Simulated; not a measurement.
# Bands of 2H-WS₂ 3 layers, 2H (AA') along high-symmetry lines

2H-WS₂ 3 layers, 2H (AA'), a = 3.156 Å in the plane. The plot shows bands computed with PBE (a plane-wave cutoff of 420 eV and 18 × 18 × 1 k-points). Zero is the top of the valence band.

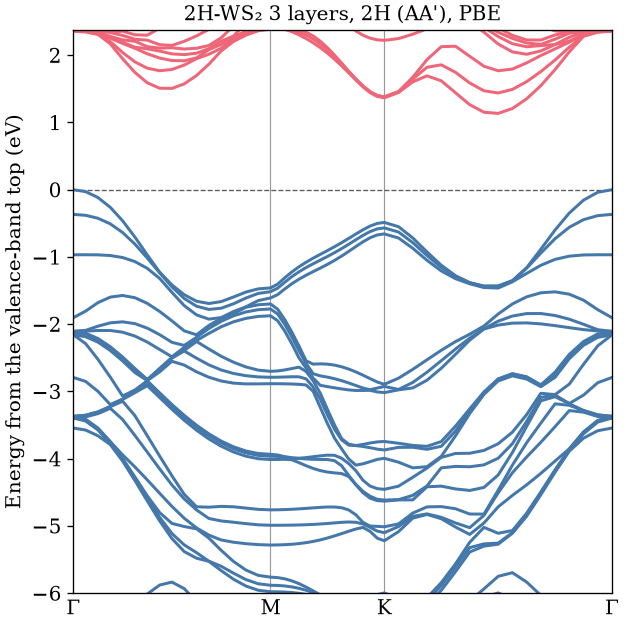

## Read from the plot

1. Where on the path is the highest filled state?
2. Where is the bottom of the conduction band?
3. Is the gap on this path direct, and how large is it?

## Answers

1. At Γ.
2. Between K and Γ (about 50 % of the way from K).
3. Indirect, 1.13 eV; the smallest vertical gap is 1.85 eV.

Gaps from PBE tend to fall short of measured ones, often by a third or more. Spin–orbit coupling is left out.

Measured cost: 47 s on 4 threads of Intel Xeon at 2.50GHz (Skylake/Cascade Lake), shared host (SCF, bands and DOS, PBE-D3(BJ), WS2, 9 atoms, k-mesh 18×18×1, cutoff 420 eV).
